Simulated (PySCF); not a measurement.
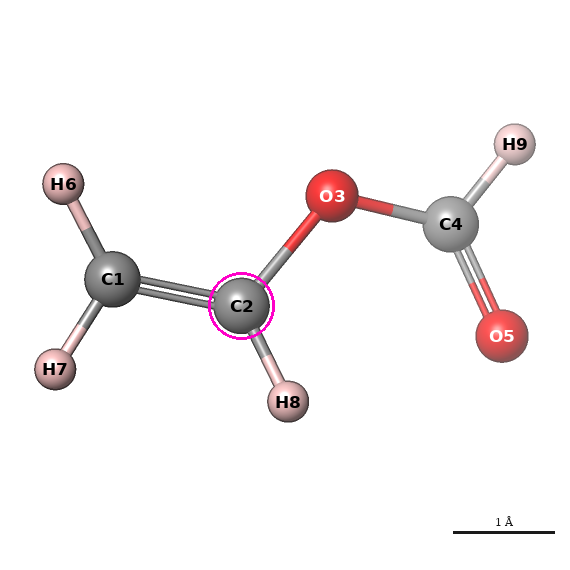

Orthographic view. Depth is shown by fading: the farther an atom, the more it takes the colour of the background. Geometry: a frame of a GFN2-xTB molecular-dynamics simulation, not a minimum.

Q: Which atoms are bonded to the circled atom?

A: The circled atom is C2; it is bonded to C1, O3, H8.

Q: Which two atoms are farthest apart in space?

A: H7 and H9, 5.27 Å.

Q: What is the shortest path along bonds from the circled atom to O5?

A: C2–O3–C4–O5, 3 bonds; through space the two are 2.72 Å apart.

Run time: the PBE0/pcSseg-1 NMR shielding run behind this (9 atoms in its input) took 8.6 s (wall time) on one thread of Arm Neoverse N1, with a peak memory of 0.49 GiB. The host was shared, so the time is rough.
